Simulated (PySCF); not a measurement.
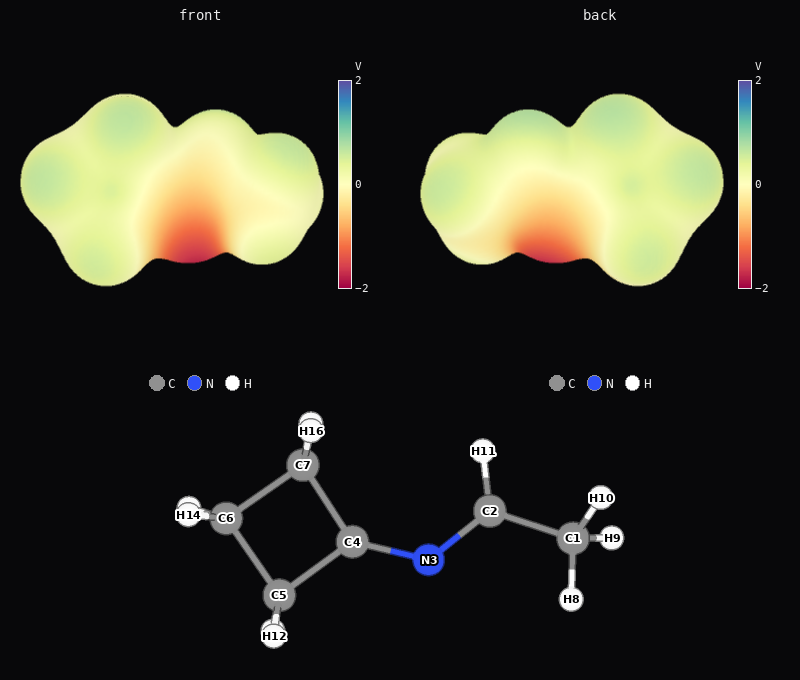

*C6H10N (SMILES C[CH]N=C1CCC1) (doublet). The electrostatic potential painted on the density surface at 0.002 e/bohr³, seen from the front and from behind; red is negative and blue positive. The bare structure is drawn below in the same view.*

Geometry: GFN2-xTB.

Theory: PySCF 2.14.0, density-fitted response routines, UKS B3LYP, pcH-1 on C H N, non-relativistic, mean-field spin-orbit, GIAO.

```xyz
17

C     3.1589   -0.3890   -0.2143
C     1.8100    0.2291   -0.2046
N     0.7488   -0.5207   -0.3078
C    -0.4788   -0.1814   -0.0932
C    -1.7529   -0.8973   -0.4069
C    -2.5167    0.2542    0.2771
C    -1.1841    0.9570    0.5979
H     3.0696   -1.4700   -0.2739
H     3.7429   -0.0284   -1.0634
H     3.7081   -0.1230    0.6911
H     1.7490    1.3179   -0.1632
H    -1.8532   -1.8695    0.0781
H    -1.9563   -1.0296   -1.4709
H    -3.0852   -0.0452    1.1546
H    -3.1659    0.8156   -0.3911
H    -0.9567    1.0629    1.6598
H    -1.0447    1.9293    0.1211
```

### Which sites attract a positive test charge, and which a negative one?

A positive charge is drawn to the negative regions and a negative charge to the positive ones. The most negative region (about −1.7 V) lies over N3, the most positive (about +0.7 V) over H11, H16 and H17. N3 is a likely acceptor of a hydrogen bond.

The PySCF run behind this (17 atoms in its input) needed 93 s of wall time on one thread of Arm Neoverse N1, with a peak memory of 0.97 GiB. The host was shared with other jobs, which can slow a run.
